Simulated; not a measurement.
# Band structure of puckered SnTe bilayer

Puckered SnTe bilayer; a = 4.484 Å and b = 4.411 Å in the plane. The bands below were calculated with the LDA functional (a plane-wave cutoff of 420 eV and 10 × 10 × 1 k-points). Zero is the top of the valence band.

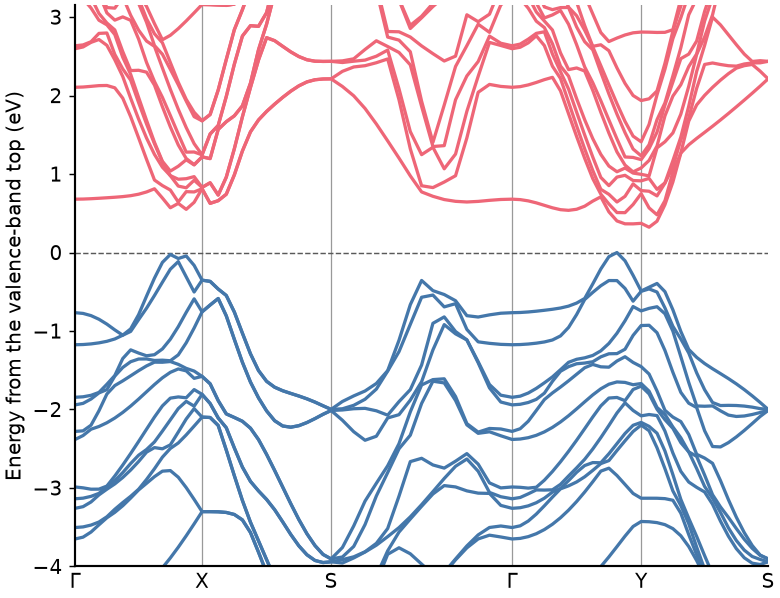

## Read from the plot

1. Where on the path is the highest filled state?
2. Where is the bottom of the conduction band?
3. Is the gap on this path direct, and how large is it?

## Answers

1. Between Y and Γ (about 19 % of the way from Y).
2. Between Y and S (about 6 % of the way from Y).
3. Indirect, 0.32 eV; the smallest vertical gap is 0.40 eV.

Spin–orbit coupling is left out.

Run time: 2.1 min on 4 threads of Arm Neoverse V1, shared host (SCF, bands and DOS, LDA, SnTe, 8 atoms, k-mesh 10×10×1, cutoff 420 eV).
